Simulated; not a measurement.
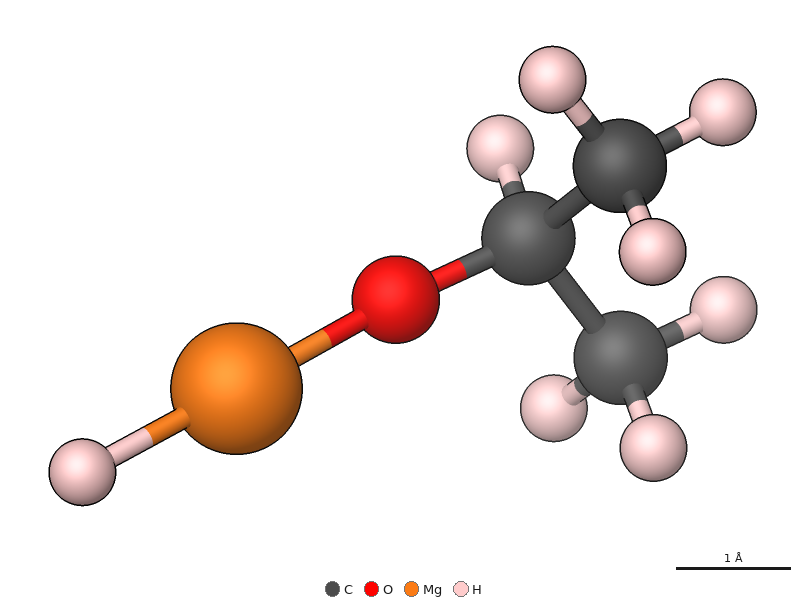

Ball-and-stick drawing of a structure.

The geometry was computed by an optimisation with PBE0-D4/def2-TZVP.

Which formula does it have?

C₃H₈MgO, 13 atoms: 3 carbon, 8 hydrogen, 1 magnesium and 1 oxygen.

Which point group does it belong to?

Cs.

Count the bonded pairs by element.

7 C–H, 2 C–C, 1 C–O, 1 Mg–O, 1 Mg–H.

How many atoms are distinct by symmetry?

9: 2 C, 1 C, 1 O, 1 Mg, 2 H, 2 H, 2 H, 1 H, 1 H.

More results for the same structure follow; atom numbers are the same in all pictures, views and colours differ.

Geometry

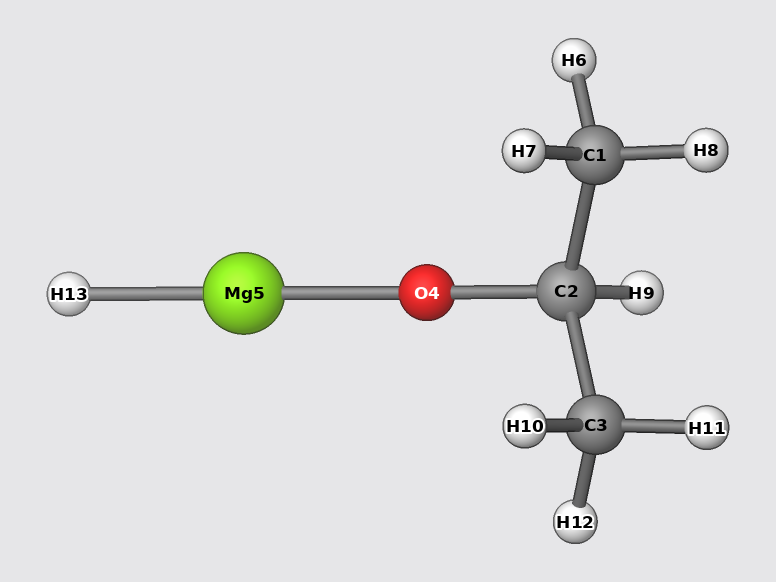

List the bonds and their lengths.

```json
{"bond": "C1–C2", "length (Å)": "1.521"}
{"bond": "C1–H6", "length (Å)": "1.092"}
{"bond": "C1–H7", "length (Å)": "1.094"}
{"bond": "C1–H8", "length (Å)": "1.093"}
{"bond": "C2–C3", "length (Å)": "1.521"}
{"bond": "C2–O4", "length (Å)": "1.382"}
{"bond": "C2–H9", "length (Å)": "1.104"}
{"bond": "C3–H10", "length (Å)": "1.094"}
{"bond": "C3–H11", "length (Å)": "1.093"}
{"bond": "C3–H12", "length (Å)": "1.092"}
{"bond": "O4–Mg5", "length (Å)": "1.766"}
{"bond": "Mg5–H13", "length (Å)": "1.691"}
```

Charges

The questions are on Mulliken charges. Properties computed with RKS r2SCAN-D4/def2-TZVPP.

Which atom carries the highest charge (most positive or least negative)?

Mg5 (0.74 e).

And the lowest?

O4 (−0.67 e).

List the Mulliken charges.

| atom | value (e) |
| --- | --- |
| C1 | −0.14 |
| C2 | 0.29 |
| C3 | −0.14 |
| O4 | −0.67 |
| Mg5 | 0.74 |
| H6 | 0.04 |
| H7 | 0.03 |
| H8 | 0.03 |
| H9 | −0.02 |
| H10 | 0.03 |
| H11 | 0.03 |
| H12 | 0.04 |
| H13 | −0.26 |

Electronic properties

Level of theory: RKS HSE06 (plane-wave form)-D4/def2-TZVPP.

Give the LUMO energy (Kohn–Sham orbital) at this level.

−0.91 eV.

Give the dispersion correction at this level.

−18.0 kJ/mol.

What is the HOMO energy (Kohn–Sham orbital)?

−6.68 eV.

Vibrations

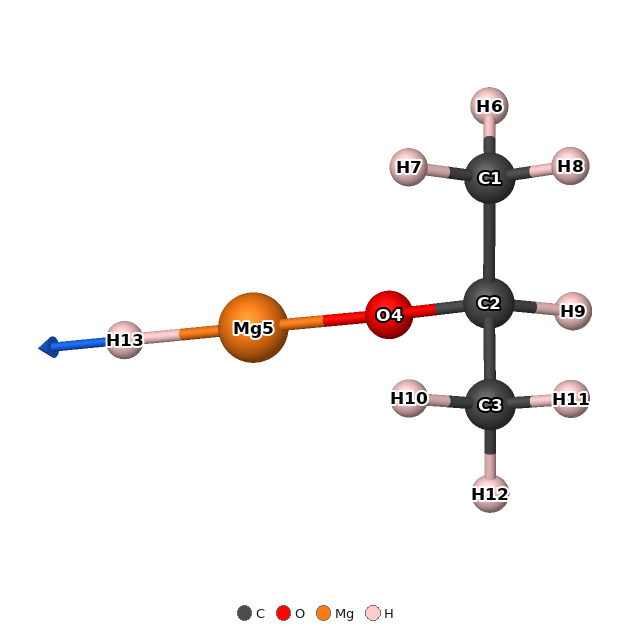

The arrows show one normal mode. Harmonic vibrations computed with RKS PBE0-D4/def2-TZVP at a stationary point of the same level.

What kind of motion is it?

Mostly Mg–H stretching.

At what wavenumber does it lie?

1655 cm⁻¹; it is mode 26 of 33 counted from the lowest.

Mulliken values depend strongly on the basis set and can even reverse the polarity of a bond.

Time and hardware: 4 timed runs behind this (inputs of 13 atoms) needed 2.8 s to 2.7 min of wall time each, on 4 threads of Arm Neoverse V2. Among them: r2SCAN-D4/def2-TZVPP single point, 4.1 s; PBE0-D4/def2-TZVP relaxation, 22 s; PBE0-D4/def2-TZVP vibrational analysis, 2.7 min. Launch command: `dft run in.yaml --threads 4 --pin off --events-out ev --progress --plain --max-ram 10444MiB`. This isn't a like-for-like benchmark. The hosts were shared, so the times are rough. The program was a development build.
